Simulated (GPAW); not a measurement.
**GaP (honeycomb monolayer): G0W0 on several meshes in GPAW**

Wanted: mesh dependence and cost of G0W0 for GaP (honeycomb monolayer).

Main program and level: GPAW 26.7.0; LDA and many-body steps on it, plane waves.

### 1. Set-up

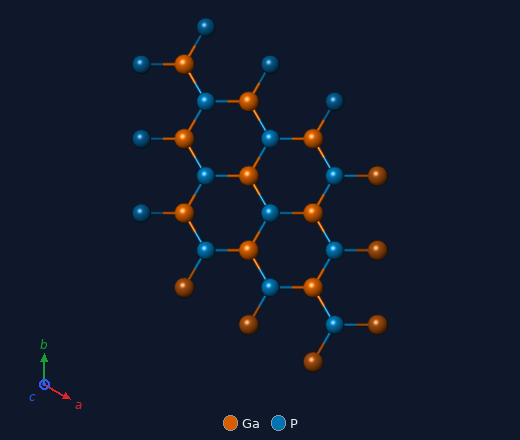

The cell as given, from above (gallium orange, phosphorus blue). 3×3×1 cells are drawn. Some periodic images of atoms are drawn too.

The cell holds 2 atoms: 1 Ga and 1 P. Its edges and angles: a = 3.850 Å, b = 3.850 Å, c = 11.400 Å, α = 90.0°, β = 90.0°, γ = 120.0°. Vacuum lies along c.

As a file:

```xyz
2
Lattice="3.8499 0.0000 0.0000 -1.9250 3.3341 0.0000 0.0000 0.0000 11.4000" Properties=species:S:1:pos:R:3
Ga    0.0000    2.2228    5.4830
P     1.9250    1.1114    5.9170
```

The structure was relaxed with LDA. The runs that relaxed it are not among those shown.

### 2. Empty states on the mesh, 9×9×1 mesh, 342 bands

This step: GPAW 26.7.0; DFT, LDA, plane waves, PAW.

The sums over transitions need many empty states on a uniform mesh; this step solves for them.

File run.py:

```python
import json
import numpy as np
from gpaw.mpi import world
from gpaw import GPAW

calc = GPAW('gs.gpw').fixed_density(kpts={'size': (9, 9, 1), 'gamma': True},
    parallel={'domain': 1, 'band': 1},
    txt='nscf.txt')
calc.diagonalize_full_hamiltonian(nbands=342)
calc.write('full.gpw', mode='all')
res = {}
kpts = calc.get_ibz_k_points()
res['kpts'] = kpts
res['eigenvalues'] = [calc.get_eigenvalues(kpt=k) for k in range(len(kpts))]
res['n_electrons'] = calc.get_number_of_electrons()

if world.rank == 0:
    with open('result.json', 'w') as f:
        json.dump(res, f, default=lambda x: x.tolist())
```

Run with:

```console
$ mpirun -n 4 gpaw python run.py
```

Numbers of over 12 decimals in the logs are rounded to 6 here.

Output:

```text
Diagonalizing LCAO Hamiltonian
Converting LCAO to pw mode
convergence criteria:
- Maximum integral of absolute [eigenst]ate change: 4e-08 eV^2 / valence electron
maximum number of iterations: 100

SCF iterations
|iter     |     time |      energy | eigst |  dens |
|iter:   1|  |             | +1.08 |       |
|iter:   2|  |             | +0.10 |       |
|iter:   3|  |             | -0.89 |       |
[...]
|iter:   9|  |             | -6.49 |       |
|iter:  10|  |             | -7.25 |       |
|iter:  11|  |             | -7.68c|       |
SCF steps: 11
  __  _  _
 | _ |_)|_||  |
 |__||  | ||/\| - 26.7.0

Input parameters:
  mode=PW(ecut=450.000000),
  convergence={'density': 1e-06, 'bands': -3},
  gpts=array([20, 20, 56]),
  kpts=MonkhorstPack(size=(9, 9, 1), gamma=True),
  maxiter=100,
  nbands=11,
  occupations=Occupations(name='fermi-dirac', width=0.001, fixmagmom=False),
  parallel={'domain': 1, 'band': 1},
  xc=XC(name='LDA')
Matrix size: 3193x3193
# Writing to full.gpw (mode='all')
  [... matrices ...]

timing:  # [seconds]
  Total: 74.041  # ━━━━━━━━━━━━━━━━━━━━━━━━━━━━━━━━━━━━━━━━━━━━━━━━━━━━━━━━━━
```

It took 77 s on 4 MPI ranks of Arm Neoverse V2, shared host; peak memory 3.9 GiB; 5.1 min of CPU time.

Numbers from this step:

```yaml
gap: 1.854 eV
k_of_the_valence_top: 0.3333, 0.3333, 0
k_of_the_conduction_bottom: 0, 0, 0
least_direct_gap: 2.093 eV
k_points_computed: 12
lowest_point_of_the_top_converged_band_above_the_valence_top: 100.3010 eV
```

On this mesh the gap is 1.854 eV.

### 3. 9×9×1

G0W0 replaces the xc potential by the self-energy, built once from these orbitals. Only a window of levels is corrected, while the sums run over the empty bands that the input names.

This step: G0W0 on LDA, plane waves, PAW.

File run.py:

```python
import json
import numpy as np
from gpaw.mpi import world
from gpaw.response.g0w0 import G0W0

gw = G0W0('full.gpw',
    filename='gw',
    kpts=[0, 6],
    bands=(2, 6),
    ecut=60,
    nbands=154,
    truncation='2D',
    integrate_gamma='sphere',
    q0_correction=True,
    frequencies={'type': 'nonlinear', 'domega0': 0.15, 'omega2': 15.0},
    eta=0.1,
    nblocksmax=True)
gw.calculate()
res = {mode: {k: v for k, v in r.items() if k != 'sigma_eskwn'}
       for mode, r in gw.all_results.items()}

if world.rank == 0:
    with open('result.json', 'w') as f:
        json.dump(res, f, default=lambda x: x.tolist())
```

Run with:

```console
$ mpirun -n 4 gpaw python run.py
```

Output:

```text
Using integrator: PointIntegrator
NonLinearFrequencyDescriptor(from 0.000 to 72.497 eV, 162 points)
Nonperiodic BCs:  [False False  True]
Using integrator: PointIntegrator
NonLinearFrequencyDescriptor(from 0.000 to 72.497 eV, 162 points)
Nonperiodic BCs:  [False False  True]
Applying analytical 2D correction to W:
    Evaluating Gamma point contribution to W on a 13x13x1 grid
  ___  _ _ _
 |   || | | |
 | | || | | |
 |__ ||_____|
 |___|

BZ k-points: Symmetries present (total): 6

  [... matrices ...]
81 k-points: 9 x 9 x 1 Monkhorst-Pack grid
12 k-points in the irreducible part of the Brillouin zone
       k-points in crystal coordinates                weights
   0:     0.00000000    0.00000000    0.00000000          1/81
   1:     0.11111111    0.00000000    0.00000000          6/81
   2:     0.22222222   -0.11111111    0.00000000          6/81
   3:     0.22222222    0.00000000    0.00000000          6/81
   4:     0.33333333   -0.11111111    0.00000000         12/81
   5:     0.33333333    0.00000000    0.00000000          6/81
   6:     0.33333333    0.33333333    0.00000000          2/81
   7:     0.44444444   -0.22222222    0.00000000          6/81
   8:     0.44444444   -0.11111111    0.00000000         12/81
   9:     0.44444444    0.00000000    0.00000000          6/81
          ...
  11:     0.44444444    0.44444444    0.00000000          6/81

Distributing spins, k-points and bands (1 x 2 x 4) over 1 process
Number of blocks: 4

Quasi particle states:
k-points (IBZ indices): [0, 6]
Band range: (2, 6)
  [... matrices ...]
Computational parameters:
Plane wave cut-off: 60 eV
Number of bands: 154
Coulomb cutoff: 2D
Broadening: 0.1 eV

fxc modes: GW
Kernel: RPA
Using full-frequency real axis integration
Summing all q:

Calculating screened Coulomb potential
2D Coulomb truncation
NonLinearFrequencyDescriptor(from 0.000 to 72.497 eV, 162 points)
Removing empty qpoint cache files...

Calculating chi0 body with:
    Ground state adapter containing:
    Number of spins: 1
    Number of kpoints: 81
    Number of irreducible kpoints: 12
    Number of completely occupied states: 4
    Number of partially occupied states: 4
    Occupied states memory: 1.3671875 M / cpu

    Linear response parametrization:
    q_c: [0.0, 0.0, 0.0]
    Number of frequency points: 162
    Planewave cutoff: 60.0
    Number of bands: 154
    Number of planewaves: 177
    Broadening (eta): 0.1
    comm.size: 4
    kncomm.size: 1
    blockcomm.size: 4

    Memory estimate of potentially large arrays:
        chi0_wGG: 19.360725 M / cpu
Integrating chi0 body.

Symmetries of q_c:
    Direct symmetries (Uq -> q): 6
    Indirect symmetries (TUq -> q): 6
In total 12 allowed symmetries.

  [... matrices ...]
12 groups of equivalent kpoints. 85.185185% reduction.

Integral kind: spectral function
Integrating chi0 head and wings.

Symmetries of q_c:
    Direct symmetries (Uq -> q): 6
    Indirect symmetries (TUq -> q): 6
In total 12 allowed symmetries.

  [... matrices ...]
12 groups of equivalent kpoints. 85.185185% reduction.

Integral kind: spectral function wings

Calculating chi0 body with:
    Ground state adapter containing:
    Number of spins: 1
    Number of kpoints: 81
    Number of irreducible kpoints: 12
    Number of completely occupied states: 4
    Number of partially occupied states: 4
    Occupied states memory: 1.3671875 M / cpu

[... the further q-points ...]

Results:
f:      Occupation numbers
eps:     KS-eigenvalues [eV]
vxc:     KS vxc [eV]
exx:     Exact exchange [eV]
sigma:   Self-energies [eV]
dsigma:  Self-energy derivatives
Z:       Renormalization factors
qp:      QP-energies [eV]

k-point 0 (0): (0.000, 0.000, 0.000)                GW
band       f     eps     vxc     exx   sigma  dsigma       Z      qp
                                                                   GW
   2   1.000  -3.213 -15.063 -16.687   1.052  -0.353   0.739  -3.636
   3   1.000  -3.213 -15.063 -16.687   1.052  -0.353   0.739  -3.636
   4   0.000  -0.970 -14.580 -10.139  -2.668  -0.330   0.752   0.364
   5   0.000   0.946  -6.407  -3.288  -2.321  -0.285   0.778   1.568

k-point 1 (6): (0.333, 0.333, 0.000)                GW
band       f     eps     vxc     exx   sigma  dsigma       Z      qp
                                                                   GW
   2   1.000  -6.496 -12.522 -15.549   2.306  -0.515   0.660  -6.972
   3   1.000  -2.824 -12.539 -14.266   0.973  -0.404   0.712  -3.362
   4   0.000  -0.731 -10.514  -6.530  -2.681  -0.355   0.738   0.231
   5   0.000   2.778  -7.982  -3.900  -3.246  -0.306   0.766   3.418
```

Wall time 82 s (4 MPI ranks); peak memory 1.4 GiB; 5.4 min of CPU time.

This step gave:

```
G0W0 gap on the points computed              : 3.592 eV
least direct G0W0 gap on the computed points : 3.592 eV
Z at the valence top                         : 0.7121
Z at the conduction bottom                   : 0.7378
starting gap on the mesh                     : 1.854 eV
k of the valence top                         : 0.3333, 0.3333, 0
k of the conduction bottom                   : 0.3333, 0.3333, 0
```

The gap on the mesh goes from 1.85 eV to 3.59 eV, a correction of +1.74 eV.

### 4. Empty states on the mesh, 6×6×1 mesh, 164 bands

This step: DFT, LDA, plane waves, PAW.

File run.py:

```python
import json
import numpy as np
from gpaw.mpi import world
from gpaw import GPAW

calc = GPAW('gs.gpw').fixed_density(kpts={'size': (6, 6, 1), 'gamma': True},
    nbands=191,
    convergence={'bands': 164},
    txt='nscf.txt')
calc.write('full.gpw', mode='all')
res = {}
kpts = calc.get_ibz_k_points()
res['kpts'] = kpts
res['eigenvalues'] = [calc.get_eigenvalues(kpt=k) for k in range(len(kpts))]
res['n_electrons'] = calc.get_number_of_electrons()

if world.rank == 0:
    with open('result.json', 'w') as f:
        json.dump(res, f, default=lambda x: x.tolist())
```

Run with:

```console
$ mpirun -n 4 gpaw python run.py
```

Output:

```text
Diagonalizing LCAO Hamiltonian
Converting LCAO to pw mode
convergence criteria:
- Maximum integral of absolute [eigenst]ate change: 4e-08 eV^2 / valence electron
maximum number of iterations: 100

SCF iterations
|iter     |     time |      energy | eigst |  dens |
|iter:   1|  |             | +4.75 |       |
|iter:   2|  |             | +3.53 |       |
|iter:   3|  |             | +2.42 |       |
[...]
|iter:  14|  |             | -7.01 |       |
|iter:  15|  |             | -7.33 |       |
|iter:  16|  |             | -7.71c|       |
SCF steps: 16
  __  _  _
 | _ |_)|_||  |
 |__||  | ||/\| - 26.7.0

Input parameters:
  mode=PW(ecut=450.000000),
  convergence={'bands': 164},
  gpts=array([20, 20, 56]),
  kpts=MonkhorstPack(size=(6, 6, 1), gamma=True),
  maxiter=100,
  nbands=191,
  occupations=Occupations(name='fermi-dirac', width=0.001, fixmagmom=False),
  parallel={},
  xc=XC(name='LDA')
# Writing to full.gpw (mode='all')
  [... matrices ...]

timing:  # [seconds]
  Total: 0.046  # ━━━━━━━━━━━━━━━━━━━━━━━━━━━━━━━━━━━━━━━━━━━━━━━━━━━━━━━━━━━
```

The job ended after 30 s (4 MPI ranks; peak memory 0.88 GiB).

This step gave:

* gap: 1.854 eV
* k of the valence top: 0.3333, 0.3333, 0
* k of the conduction bottom: 0, 0, 0
* least direct gap: 2.093 eV
* k points computed: 7
* lowest point of the top converged band, above the valence top: 60.0149 eV

On this mesh the gap is 1.854 eV.

### 5. 6×6×1

This step: G0W0 on LDA, plane waves, PAW.

File run.py:

```python
import json
import numpy as np
from gpaw.mpi import world
from gpaw.response.g0w0 import G0W0

gw = G0W0('full.gpw',
    filename='gw',
    kpts=[0, 4],
    bands=(2, 6),
    ecut=60,
    nbands=154,
    truncation='2D',
    integrate_gamma='sphere',
    q0_correction=True,
    frequencies={'type': 'nonlinear', 'domega0': 0.15, 'omega2': 15.0},
    eta=0.1,
    nblocksmax=True)
gw.calculate()
res = {mode: {k: v for k, v in r.items() if k != 'sigma_eskwn'}
       for mode, r in gw.all_results.items()}

if world.rank == 0:
    with open('result.json', 'w') as f:
        json.dump(res, f, default=lambda x: x.tolist())
```

Run with:

```console
$ mpirun -n 4 gpaw python run.py
```

Output:

```text
Using integrator: PointIntegrator
NonLinearFrequencyDescriptor(from 0.000 to 72.497 eV, 162 points)
Nonperiodic BCs:  [False False  True]
Using integrator: PointIntegrator
NonLinearFrequencyDescriptor(from 0.000 to 72.497 eV, 162 points)
Nonperiodic BCs:  [False False  True]
Applying analytical 2D correction to W:
    Evaluating Gamma point contribution to W on a 19x19x1 grid
  ___  _ _ _
 |   || | | |
 | | || | | |
 |__ ||_____|
 |___|

BZ k-points: Symmetries present (total): 6

  [... matrices ...]
36 k-points: 6 x 6 x 1 Monkhorst-Pack grid + [1/12,1/12,0.000000]
7 k-points in the irreducible part of the Brillouin zone
       k-points in crystal coordinates                weights
   0:     0.00000000    0.00000000    0.00000000          1/36
   1:     0.16666667    0.00000000    0.00000000          6/36
   2:     0.33333333   -0.16666667    0.00000000          6/36
   3:     0.33333333    0.00000000    0.00000000          6/36
   4:     0.33333333    0.33333333    0.00000000          2/36
   5:     0.50000000    0.33333333    0.00000000         12/36
   6:     0.50000000    0.50000000    0.00000000          3/36

Distributing spins, k-points and bands (1 x 2 x 4) over 1 process
Number of blocks: 4

Quasi particle states:
k-points (IBZ indices): [0, 4]
Band range: (2, 6)
  [... matrices ...]
Computational parameters:
Plane wave cut-off: 60 eV
Number of bands: 154
Coulomb cutoff: 2D
Broadening: 0.1 eV

fxc modes: GW
Kernel: RPA
Using full-frequency real axis integration
Summing all q:

Calculating screened Coulomb potential
2D Coulomb truncation
NonLinearFrequencyDescriptor(from 0.000 to 72.497 eV, 162 points)
Removing empty qpoint cache files...

Calculating chi0 body with:
    Ground state adapter containing:
    Number of spins: 1
    Number of kpoints: 36
[...]
q_c: [1.3877787807814457e-17, 1.3877787807814457e-17, 0.0]
    Number of frequency points: 162
    Planewave cutoff: 60.0
    Number of bands: 154
    Number of planewaves: 177
    Broadening (eta): 0.1
    comm.size: 4
    kncomm.size: 1
    blockcomm.size: 4

    Memory estimate of potentially large arrays:
        chi0_wGG: 19.360725 M / cpu
Integrating chi0 body.

Symmetries of q_c:
    Direct symmetries (Uq -> q): 6
    Indirect symmetries (TUq -> q): 6
In total 12 allowed symmetries.

  [... matrices ...]
7 groups of equivalent kpoints. 80.555556% reduction.

Integral kind: spectral function
Integrating chi0 head and wings.

Symmetries of q_c:
    Direct symmetries (Uq -> q): 6
    Indirect symmetries (TUq -> q): 6
In total 12 allowed symmetries.

  [... matrices ...]
7 groups of equivalent kpoints. 80.555556% reduction.

Integral kind: spectral function wings

Calculating chi0 body with:
    Ground state adapter containing:
    Number of spins: 1
    Number of kpoints: 36
    Number of irreducible kpoints: 7
    Number of completely occupied states: 4
    Number of partially occupied states: 4
[... the further q-points ...]

Results:
f:      Occupation numbers
eps:     KS-eigenvalues [eV]
vxc:     KS vxc [eV]
exx:     Exact exchange [eV]
sigma:   Self-energies [eV]
dsigma:  Self-energy derivatives
Z:       Renormalization factors
qp:      QP-energies [eV]

k-point 0 (0): (0.000, 0.000, 0.000)                GW
band       f     eps     vxc     exx   sigma  dsigma       Z      qp
                                                                   GW
   2   1.000  -3.213 -15.063 -16.759   1.071  -0.358   0.736  -3.673
   3   1.000  -3.213 -15.063 -16.759   1.071  -0.358   0.736  -3.673
   4   0.000  -0.970 -14.580 -10.042  -2.714  -0.325   0.755   0.406
[...]
k-point 1 (4): (0.333, 0.333, 0.000)                GW
band       f     eps     vxc     exx   sigma  dsigma       Z      qp
                                                                   GW
[...]
4   0.000  -0.731 -10.514  -6.525  -2.666  -0.353   0.739   0.248
   5   0.000   2.778  -7.982  -3.902  -3.220  -0.251   0.800   3.465
```

It took 28 s on 4 MPI ranks; peak memory 1.4 GiB; 1.9 min of CPU time.

Numbers from this step:

* G0W0 gap on the points computed: 3.633 eV
* least direct G0W0 gap on the computed points: 3.633 eV
* Z at the valence top: 0.7193
* Z at the conduction bottom: 0.7389
* starting gap on the mesh: 1.854 eV
* k of the valence top: 0.3333, 0.3333, 0
* k of the conduction bottom: 0.3333, 0.3333, 0

Against G0W0 in GPAW (9×9×1 mesh, 154 bands, screening to 60 eV, full frequency, Hilbert transform), the gap moves by +0.040 eV.

### 6. Side by side

Times are wall times on 4 MPI ranks of Arm Neoverse V2, shared host, good to a factor of about two.

```tsv
run	mesh	bands	screening cutoff (eV)	DFT gap (eV)	gap on the mesh (eV)	direct (eV)	time
9×9×1	9×9×1	154	60	1.854	3.592	3.592	82 s
6×6×1	6×6×1	154	60	1.854	3.633	3.633	28 s
```

### 7. Outcome

```json
{
  "9×9×1": "3.592 eV",
  "6×6×1": "3.633 eV",
  "known limits": "not at the basis limit; no spin-orbit coupling"
}
```

What this shows: 6×6×1: +0.040 eV against 9×9×1. Bands and cutoff are finite, so the gap is not at the basis limit. The miss can reach some tenths of an eV and take either sign; the mesh is an error of its own. These stock PAW sets were not made for GW; the filled d or f shell of Ga lies in the frozen core, which bears on start and correction. In the G0W0 runs levels were corrected at 2 k points alone, so a gap called «on the mesh» is the least over those, and an edge elsewhere would be missed. The many-body steps are scalar-relativistic: spin-orbit coupling is not in them.

[Paths, hosts, dates, memory and timing lines, banners, echoed tables and standing remarks are left out of the program output.]

[Logs are printed without paths, hosts, clocks, repeated set-up lines and the standing remarks that a program may print on its own settings, such as how far it seeks lower states.]

[Runs of the session that timed out or met a known fault of the program may be left out.]

[Hosts, paths, dates, database ids (printed as entryN), source tags and the programs' standing remarks are cut or masked in the printed files.]
